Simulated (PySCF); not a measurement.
# C3H9B: the cost of one run

The runs use PySCF 2.14.0, with density-fitted response routines of our own; the level of theory stands in each step. All values are computed, except where a source is named. Atoms are numbered from 0 throughout.

### Step 1. The molecule as given

13 atoms, charge 0, multiplicity 1; geometry from: GFN2-xTB. The atoms were then displaced at random by about 0.01 Å, so the start is not that level's minimum.

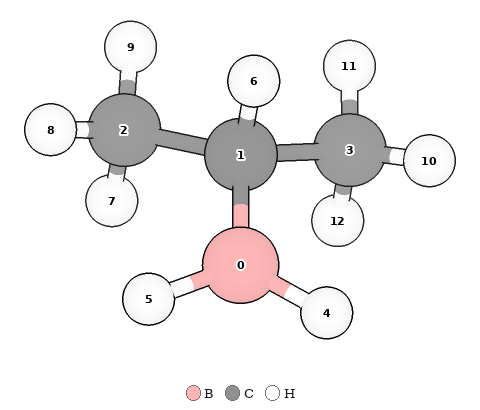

The starting geometry (boron pink, carbon grey, hydrogen white), atoms numbered; sticks join atoms by distance.

### Step 2. Relaxing the molecule at PBE0-D3(BJ)/def2-SVP

The job: settings as JSON, then the geometry in Å.

```
{"job": {"xc": "PBE0", "basis": "def2-SVP", "d3": "d3bj", "grid": 1, "shake": 0.01, "kind": "geom"}, "charge": 0, "multiplicity": 1}
B      0.135990     1.616050    -0.146240
C      0.030080     0.077140    -0.343830
C     -1.322120    -0.559200     0.043240
C      1.224210    -0.708870     0.278740
H      1.149880     2.157400    -0.028390
H     -0.859400     2.295480    -0.199980
H      0.139040    -0.033090    -1.435380
H     -1.431470    -0.484500     1.123050
H     -2.132940    -0.044900    -0.416190
H     -1.330280    -1.611880    -0.217750
H      2.141850    -0.322020    -0.036140
H      1.140870    -1.761780     0.010370
H      1.120110    -0.636720     1.358160
```

On the command line:

```console
OMP_NUM_THREADS=1 python probes_run.py task.json out
```

One launch serves the whole session: the jobs run in the order shown.

**Question.** How long does this first job take on 1 thread of Arm Neoverse V2, shared host, and how much memory does it need?

About 17 s, with a peak of 0.42 GiB.
